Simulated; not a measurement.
# CH10N2Si: the cost of one run

Program: an electronic-structure code, Gaussian basis. Level of theory: PBE0-D4, def2-SVP first, then def2-TZVP. These are calculated values, not measurements.

152 further runs of the same task are left out: 152 set aside as unsound or not needed.

## 1. Where the work starts

The guess: 14 atoms, charge 0, spin multiplicity 1.

Atoms are counted from 1 here; the program's logs count them from 0.

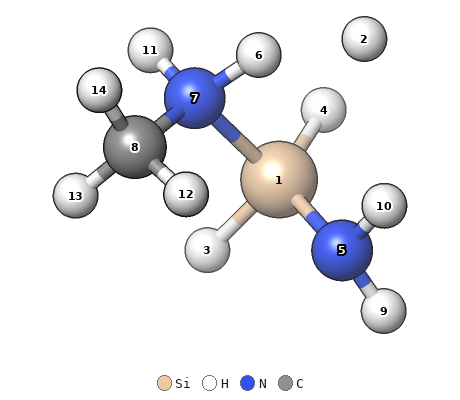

Start geometry, drawn with silicon light orange, hydrogen white, nitrogen blue, carbon grey; atoms are numbered from 1 in the order of the file.

Coordinates:

```xyz
14
charge 0, multiplicity 1
Si   -1.22520    0.07090    0.31760
H     0.43970   -1.48190    1.62720
H    -1.90000    0.88690   -0.69710
H    -2.06700   -1.03120    0.74020
N    -0.38910    1.17440    1.31740
H     0.52000   -1.23820    0.25160
N     0.14110   -0.72940   -0.63080
C     1.14230    0.13150   -1.24100
H    -0.91840    1.87140    1.81700
H     0.24690    0.70090    1.95010
H    -0.18540   -1.42710   -1.29100
H     1.49950    0.82530   -0.48470
H     0.71110    0.70040   -2.06540
H     1.98440   -0.45380   -1.61110
```

Distances that are to change: Si1–N7 1.85 Å, H2–H6 1.40 Å, Si1–H2 2.63 Å, H6–N7 1.09 Å.

## 2. Relaxing the guess with the reacting distances held

hold/in.yaml

```yaml
crystal:
  periodic: [false, false, false]
  atoms:
    - {symbol: Si, position_ang: [-1.225200, 0.070900, 0.317600]}
    - {symbol: H, position_ang: [0.439700, -1.481900, 1.627200]}
    - {symbol: H, position_ang: [-1.900000, 0.886900, -0.697100]}
    - {symbol: H, position_ang: [-2.067000, -1.031200, 0.740200]}
    - {symbol: N, position_ang: [-0.389100, 1.174400, 1.317400]}
    - {symbol: H, position_ang: [0.520000, -1.238200, 0.251600]}
    - {symbol: N, position_ang: [0.141100, -0.729400, -0.630800]}
    - {symbol: C, position_ang: [1.142300, 0.131500, -1.241000]}
    - {symbol: H, position_ang: [-0.918400, 1.871400, 1.817000]}
    - {symbol: H, position_ang: [0.246900, 0.700900, 1.950100]}
    - {symbol: H, position_ang: [-0.185400, -1.427100, -1.291000]}
    - {symbol: H, position_ang: [1.499500, 0.825300, -0.484700]}
    - {symbol: H, position_ang: [0.711100, 0.700400, -2.065400]}
    - {symbol: H, position_ang: [1.984400, -0.453800, -1.611100]}
basis:
  gaussian: {orbitals: def2-SVP}
hamiltonian: {xc: pbe0, dispersion: d4}
relax: {f_tol: 0.04, max_steps: 150, escape_saddle: false, constraints: [{distance: [0, 6]}, {distance: [1, 5]}, {distance: [0, 1]}, {distance: [5, 6]}]}
```

Started as:

```
$ dft run in.yaml --threads 8 --pin off --events-out ev --progress --plain --max-ram 19148MiB
```

**Question.** How long does this run take on 8 threads of Arm Neoverse V1, shared host?

About 9.5 s.
